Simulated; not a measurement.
# The MXene Hf₃C₂F₂ as photoemission might map it

The MXene sheet Hf₃C₂F₂, relaxed in the plane (a = 3.238 Å in the plane). On the left, the states along lines of the zone; on the right, cuts at fixed wave vector, each scaled to its own maximum. Calculated with the LDA functional (a plane-wave cutoff of 420 eV and 12 × 12 × 1 k-points). Zero is the Fermi level.

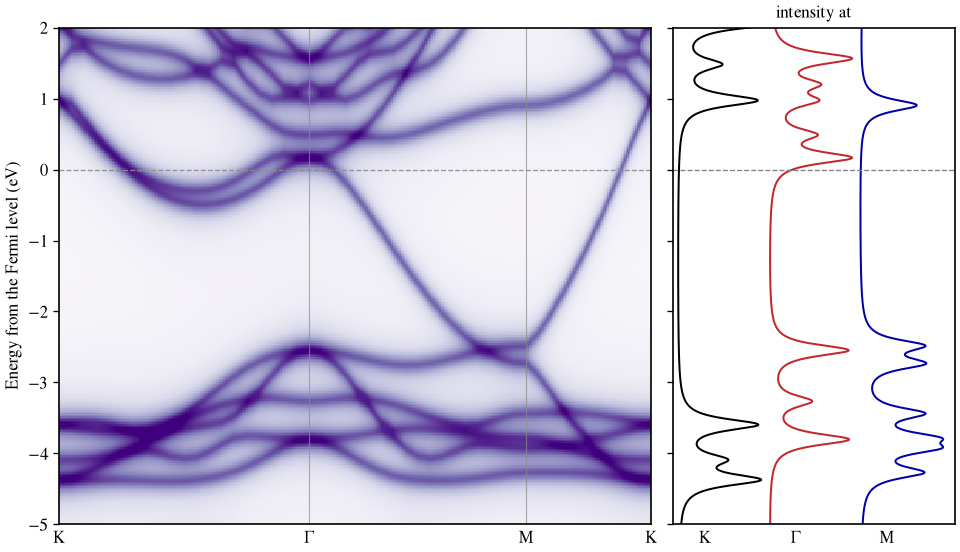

Bands cross the Fermi level on this path, so the sheet is a metal in this calculation. The curve at Γ has its uppermost filled peaks at −2.55, −3.27 and −3.80 eV.

For this picture levels are drawn 200 meV wide (full width at half height), and joined by number between the computed points, so a crossing can look like a narrow gap; dark means much weight. The map holds no matrix elements and no lifetime beyond the drawn width, so a measured spectrum would differ in brightness. Photoemission itself sees only the part below zero. Spin–orbit coupling is left out; with Hf it would split and shift some states.

Run time: 12 s on 8 threads of Arm Neoverse N1, shared host (SCF, states at listed k-points, fields at the nuclei and DOS, LDA, Hf3C2F2, 7 atoms, k-mesh 12×12×1, cutoff 420 eV).
